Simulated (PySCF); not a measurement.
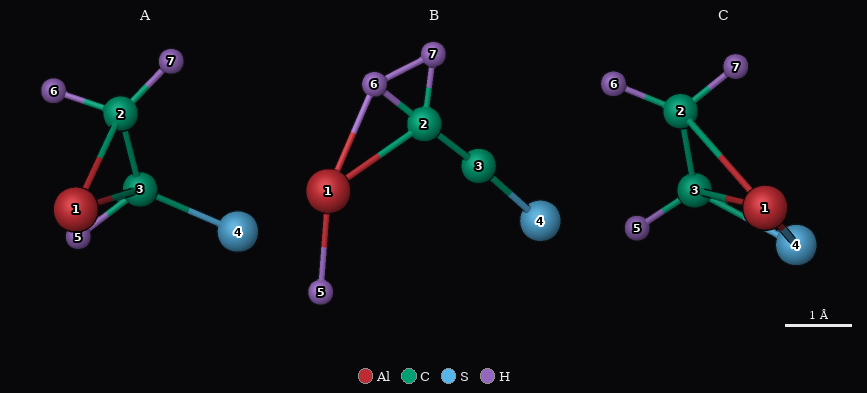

3 geometries from one relaxation of C₂H₃AlS, in shuffled order. The picture is a ball-and-stick view, seen at a tilt.



The calculation used RKS PBE-D4/def2-SVP, density fitting in PySCF 2.14.0. 

### Put them in the order of the run, from the start to the converged end.

B, A, C. They are steps 0, 23, 44, at +543.8 kJ/mol, +151.9 kJ/mol relative to the last. The atom that moves furthest after the best rigid fit is Al1 (2.39 Å). By element the largest moves are Al 2.39 Å, H 1.80 Å, S 1.21 Å, C 1.17 Å. Near-neighbour distances that change, for instance: C3–H5 3.281 → 1.106 Å, Al1–S4 4.071 → 2.345 Å, Al1–H5 1.580 → 3.279 Å, Al1–H6 1.792 → 3.326 Å. New bonds form, among them: Al1–S4 (4.07 → 2.35 Å), C3–H5 (3.28 → 1.11 Å). Bonds break, among them: Al1–H5 (1.58 → 3.28 Å). Among the angles between lasting bonds that change: H6–C2–H7 57.1° → 116.6°, C2–C3–S4 176.7° → 122.8°, C3–C2–H6 167.2° → 121.2°. After 44 geometry steps the energy has fallen by 543.8 kJ/mol.

Cost: the PySCF run behind this (7 atoms in its input) took 3.3 min on 2 threads of Intel Xeon 6975P-C. The host was shared, so the time is rough.
